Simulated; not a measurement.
## Run report: NH3Cl (charge −1), geometry relaxation

The run: geometry relaxation of NH3Cl, charge −1. Method and program: RKS PBE0-D4/def2-TZVPD.

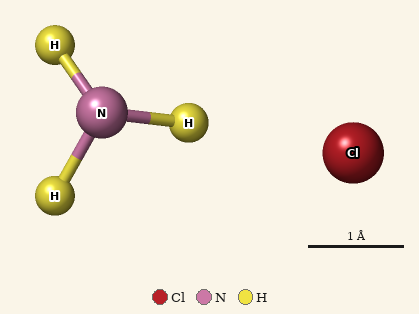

Fig. 1: The input geometry (ball-and-stick view, seen at a tilt). Bond lengths as drawn: H–N 1.03 to 1.05 Å.

**The input**
```yaml
crystal:
  periodic: [false, false, false]
  atoms:
    - { symbol: Cl, position_ang: [-0.165415, -0.043777, -2.523722] }
    - { symbol: "N", position_ang: [-0.138141, 0.225215, 0.799312] }
    - { symbol: H, position_ang: [0.87619, 0.3256, 0.934936] }
    - { symbol: H, position_ang: [-0.326675, -0.758423, 1.03223] }
    - { symbol: H, position_ang: [-0.24606, 0.251384, -0.242756] }
total_charge: -1
basis:
  gaussian: { orbitals: def2-TZVPD }
hamiltonian:
  xc: pbe0
  dispersion: d4
output:
  forces: true
relax:
  f_tol: 0.003
  max_steps: 120
```

Machine: 1 thread of Arm Neoverse V1, 24 GiB of memory available, shared host.

Launch command:
```bash
dft run input.yaml --threads 1 --pin off --max-ram 2560MiB --backend cpu --events-out ev --progress --plain --runs-dir out
```

**The program's output**
```
The last accepted step is kept in [file] (removed where the run ends without a failure and the disk answers)
Engine: dft, aarch64-unknown-linux-gnu
Functional definition: PBE0
  parameter a = 0.25
  parameter kappa = 0.804
  parameter beta = 0.06672455060314922
  exchange = (1 - a)*pbe_x(kappa = kappa, mu = beta*pi^2/3) + a*exact_x
  correlation = pbe_c(beta = beta)
640 factors; their error is unknown
mean field evaluation 1: about -14057.7914 eV, gradient 2.4e1 eV
mean field evaluation 2: about -14056.7632 eV, gradient 3.3e1 eV
mean field evaluation 4: about -14058.9366 eV, gradient 9.3e-1 eV
mean field evaluation 8: about -14058.9652 eV, gradient 3.2e-1 eV
mean field evaluation 16: about -14058.9653 eV, gradient 2.3e-5 eV
mean field -14058.96534014 eV, -516.6574467411 hartree, gradient 2.3e-5 eV, S^2 0.000000; 0 other end points of the search recorded, 0 dependent functions left out
the calculation of the forces begins
reference -14058.96537316 eV, -516.6574479545 hartree; 14, 14 occupied and 96, 96 virtual orbitals, 640 factors
relax step   1: F+E_penalty+E_count = -14059.00274266 eV  Δ(F+E_penalty+E_count) = +0.000e0 eV  max|allowed force component| = 5.143e-1 eV/Å  Δτ_max = 0.0000 Å  (25 SCF iters, accepted)
these checks for a lower state are left out or cut short: starts, cluster_reference, orbital_swaps, neighbouring_geometries, increment
640 factors; their error is unknown
mean field -14058.97419841 eV, -516.6577722765 hartree, gradient 1.7e-5 eV, S^2 0.000000; 0 other end points of the search recorded, 0 dependent functions left out
the calculation of the forces begins
reference -14058.97423136 eV, -516.6577734875 hartree; 14, 14 occupied and 96, 96 virtual orbitals, 640 factors
relax step   2: F+E_penalty+E_count = -14059.01159918 eV  Δ(F+E_penalty+E_count) = -8.857e-3 eV  max|allowed force component| = 1.933e-1 eV/Å  Δτ_max = 0.0082 Å  (29 SCF iters, accepted)
these checks for a lower state are left out or cut short: starts, cluster_reference, orbital_swaps, neighbouring_geometries, increment
640 factors; their error is unknown
mean field -14058.97600526 eV, -516.6578386772 hartree, gradient 1.7e-5 eV, S^2 0.000000; 0 other end points of the search recorded, 0 dependent functions left out
the calculation of the forces begins
reference -14058.97603818 eV, -516.6578398871 hartree; 14, 14 occupied and 96, 96 virtual orbitals, 640 factors
relax step   3: F+E_penalty+E_count = -14059.01329184 eV  Δ(F+E_penalty+E_count) = -1.693e-3 eV  max|allowed force component| = 3.444e-2 eV/Å  Δτ_max = 0.0085 Å  (29 SCF iters, accepted)
these checks for a lower state are left out or cut short: starts, cluster_reference, orbital_swaps, neighbouring_geometries, increment
640 factors; their error is unknown
mean field evaluation 32: about -14058.9490 eV, gradient 8.1e-4 eV
mean field -14058.97640512 eV, -516.6578533717 hartree, gradient 1.7e-5 eV, S^2 0.000000; 0 other end points of the search recorded, 0 dependent functions left out
the calculation of the forces begins
reference -14058.97643806 eV, -516.6578545821 hartree; 14, 14 occupied and 96, 96 virtual orbitals, 640 factors
relax step   4: F+E_penalty+E_count = -14059.01356576 eV  Δ(F+E_penalty+E_count) = -2.739e-4 eV  max|allowed force component| = 2.663e-2 eV/Å  Δτ_max = 0.0094 Å  (29 SCF iters, accepted)
these checks for a lower state are left out or cut short: starts, cluster_reference, orbital_swaps, neighbouring_geometries, increment
640 factors; their error is unknown
mean field -14058.97667109 eV, -516.6578631459 hartree, gradient 1.7e-5 eV, S^2 0.000000; 0 other end points of the search recorded, 0 dependent functions left out
the calculation of the forces begins
reference -14058.97670406 eV, -516.6578643577 hartree; 14, 14 occupied and 96, 96 virtual orbitals, 640 factors
relax step   5: F+E_penalty+E_count = -14059.01365047 eV  Δ(F+E_penalty+E_count) = -8.471e-5 eV  max|allowed force component| = 1.742e-2 eV/Å  Δτ_max = 0.0102 Å  (31 SCF iters, accepted)
these checks for a lower state are left out or cut short: starts, cluster_reference, orbital_swaps, neighbouring_geometries, increment
640 factors; their error is unknown
mean field -14058.97665235 eV, -516.6578624571 hartree, gradient 1.7e-5 eV, S^2 0.000000; 0 other end points of the search recorded, 0 dependent functions left out
the calculation of the forces begins
reference -14058.97668531 eV, -516.6578636685 hartree; 14, 14 occupied and 96, 96 virtual orbitals, 640 factors
relax step   6: F+E_penalty+E_count = -14059.01365760 eV  Δ(F+E_penalty+E_count) = -7.133e-6 eV  max|allowed force component| = 7.725e-4 eV/Å  Δτ_max = 0.0017 Å  (30 SCF iters, accepted)
640 factors; their error is unknown
mean field evaluation 64: about -14058.9510 eV, gradient 1.1e-1 eV
```

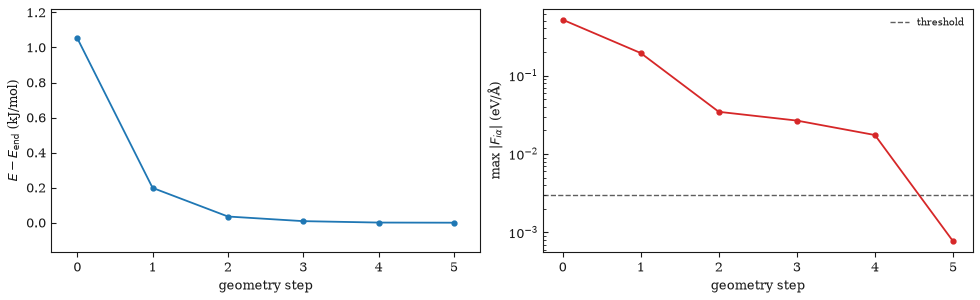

Fig. 2: Progress of the relaxation, step by step (the first geometry is step 0 here and step 1 in the log).

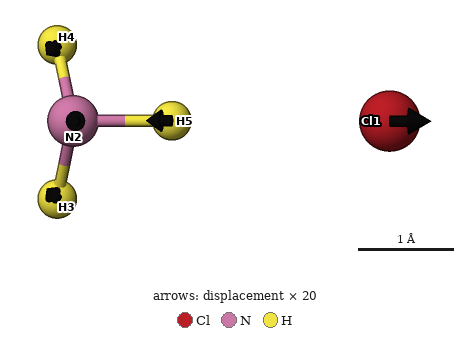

Fig. 3: The starting structure with the displacements as black arrows, magnified 20 times (ball-and-stick view, seen on its broad side). The two geometries are laid on each other by the best rigid fit. The atom that moves furthest after the best rigid fit is Cl1 (0.022 Å). By element the largest moves are Cl 0.022 Å, H 0.014 Å, N 0.012 Å. Distances before and after: N2–H5 1.048 → 1.032 Å, N2–H3 1.028 → 1.015 Å. Over 5 geometry steps the energy falls by 1.05 kJ/mol. The largest force component goes from 0.51 to 0.00077 eV/Å. (Atoms are counted from 1 in the order of the input.)

```
mean field -14058.97665235 eV, -516.6578624571 hartree, gradient 1.7e-5 eV, S^2 0.000000; 1 other end points of the search recorded, 0 dependent functions left out
the calculation of the forces begins
reference -14058.97668531 eV, -516.6578636685 hartree; 14, 14 occupied and 96, 96 virtual orbitals, 640 factors
Total energy: -14059.01369057 eV, -516.6592235867 hartree
Atom 0 at    -0.167679    -0.043082    -2.545856 Å, force     0.000053    -0.000047     0.000213 eV/Å
Atom 1 at    -0.130800     0.216819     0.796463 Å, force     0.000339    -0.000385     0.000773 eV/Å
Atom 2 at     0.868314     0.326634     0.940640 Å, force    -0.000157     0.000232    -0.000346 eV/Å
Atom 3 at    -0.326414    -0.749971     1.037560 Å, force    -0.000238     0.000143    -0.000282 eV/Å
Atom 4 at    -0.243521     0.249598    -0.228807 Å, force     0.000003     0.000057    -0.000357 eV/Å
Dipole moment:     0.215655    -0.172193     0.745815 e Å
```

**Trajectory as extended XYZ (Å, eV, eV/Å), 6 frames, from step=1 to step=6**
```
5
Properties=species:S:1:pos:R:3:forces:R:3 step=1 energy=-14059.00274
Cl   -0.1654   -0.0438   -2.5237   -0.0004  -0.0005  -0.0117
N    -0.1381    0.2252    0.7993    0.3561  -0.4258  -0.3403
H     0.8762    0.3256    0.9349   -0.4848  -0.0389  -0.0583
H    -0.3267   -0.7584    1.0322    0.0817   0.4716  -0.1040
H    -0.2461    0.2514   -0.2428    0.0473  -0.0064   0.5143
5
Properties=species:S:1:pos:R:3:forces:R:3 step=2 energy=-14059.01160
Cl   -0.1660   -0.0429   -2.5228    0.0018  -0.0037  -0.0199
N    -0.1363    0.2229    0.7963    0.1468  -0.1780  -0.1645
H     0.8690    0.3238    0.9331   -0.1397   0.0151   0.0011
H    -0.3244   -0.7516    1.0298   -0.0009   0.1401  -0.0100
H    -0.2424    0.2477   -0.2364   -0.0079   0.0264   0.1933
5
Properties=species:S:1:pos:R:3:forces:R:3 step=3 energy=-14059.01329
Cl   -0.1649   -0.0447   -2.5287    0.0002  -0.0017  -0.0168
N    -0.1332    0.2195    0.7963    0.0221  -0.0276  -0.0344
H     0.8677    0.3236    0.9329    0.0122   0.0207   0.0159
H    -0.3240   -0.7504    1.0295   -0.0203  -0.0086   0.0185
H    -0.2457    0.2521   -0.2300   -0.0143   0.0172   0.0169
5
Properties=species:S:1:pos:R:3:forces:R:3 step=4 energy=-14059.01357
Cl   -0.1678   -0.0421   -2.5372    0.0003  -0.0014  -0.0116
N    -0.1309    0.2166    0.7936   -0.0163   0.0198   0.0204
H     0.8674    0.3270    0.9390    0.0266   0.0029   0.0060
H    -0.3268   -0.7491    1.0359   -0.0050  -0.0256   0.0087
H    -0.2420    0.2476   -0.2314   -0.0056   0.0043  -0.0235
5
Properties=species:S:1:pos:R:3:forces:R:3 step=5 energy=-14059.01365
Cl   -0.1682   -0.0427   -2.5474    0.0004  -0.0002   0.0022
N    -0.1308    0.2169    0.7966   -0.0049   0.0040  -0.0174
H     0.8680    0.3268    0.9415    0.0075   0.0021   0.0011
H    -0.3265   -0.7496    1.0384   -0.0027  -0.0070   0.0019
H    -0.2426    0.2486   -0.2291   -0.0002   0.0012   0.0122
5
Properties=species:S:1:pos:R:3:forces:R:3 step=6 energy=-14059.01366
Cl   -0.1677   -0.0431   -2.5459    0.0001   0.0000   0.0002
N    -0.1308    0.2168    0.7965    0.0003  -0.0004   0.0008
H     0.8683    0.3266    0.9406   -0.0002   0.0002  -0.0003
H    -0.3264   -0.7500    1.0376   -0.0002   0.0001  -0.0003
H    -0.2435    0.2496   -0.2288    0.0000   0.0001  -0.0004
```

**Key numbers**

```json
{"quantity": "outcome", "value": "converged"}
{"quantity": "total energy", "value": "−14059.0137 eV"}
{"quantity": "mean-field energy", "value": "−14058.9767 eV"}
{"quantity": "largest force (length of the vector) at the end", "value": "0.001 eV/Å"}
{"quantity": "wall time", "value": "14 s"}
{"quantity": "peak memory", "value": "0.15 GiB"}
```
